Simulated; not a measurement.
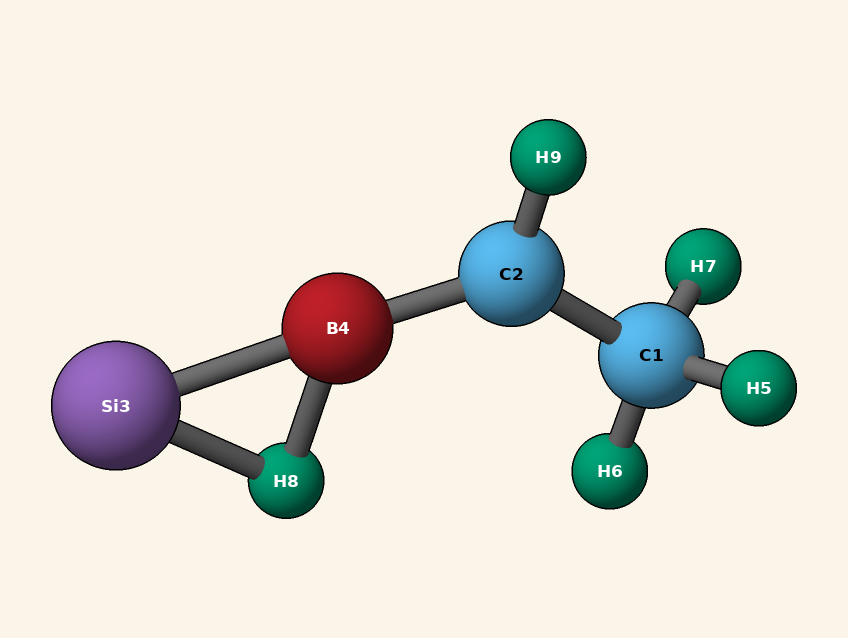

The questions are on Mulliken charges. Computed geometry: PBE0-D4/def2-TZVP optimisation. No frequency run is at hand to confirm it as a minimum. Method: RKS PBE0-D4/def2-TZVP.

Give the Mulliken charges atom by atom.

```csv
atom,value (e)
C1,−0.34
C2,−0.06
Si3,−0.04
B4,−0.17
H5,0.14
H6,0.13
H7,0.14
H8,0.06
H9,0.14
```

Mulliken values depend strongly on the basis set and can even reverse the polarity of a bond.

Run time: the PBE0-D4/def2-TZVP run behind this (9 atoms in its input) took 23 s of wall time on 2 threads of Arm Neoverse V2. The host was shared, and the program was a development build.
